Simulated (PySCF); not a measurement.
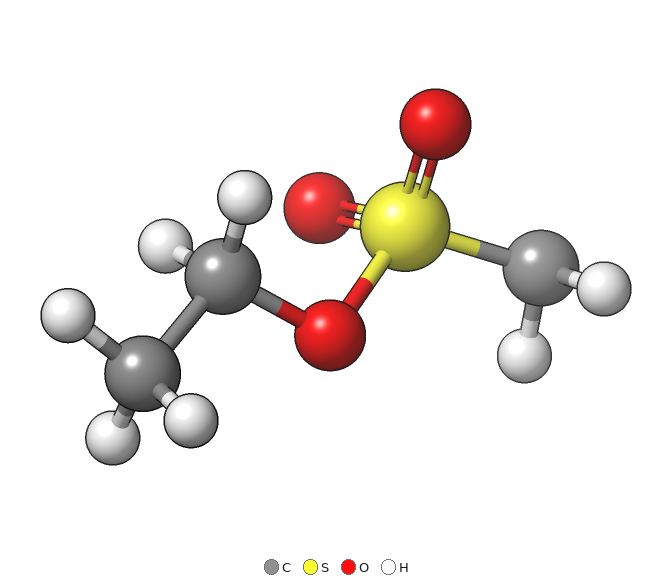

State: charge −1, singlet. Geometry: a distorted geometry made from a computed GFN2-xTB structure, not a minimum. Method: ωB97X-D/def2-SVPD, gas phase (PySCF 2.14.0).

What is the HOMO energy (Kohn–Sham orbital)?

−3.07 eV.

What is the mean static polarisability?

83.3 bohr³.

The TDDFT wB97X-D/def2-SVPD run behind this (14 atoms in its input) took 66 s on one thread (processor not recorded).
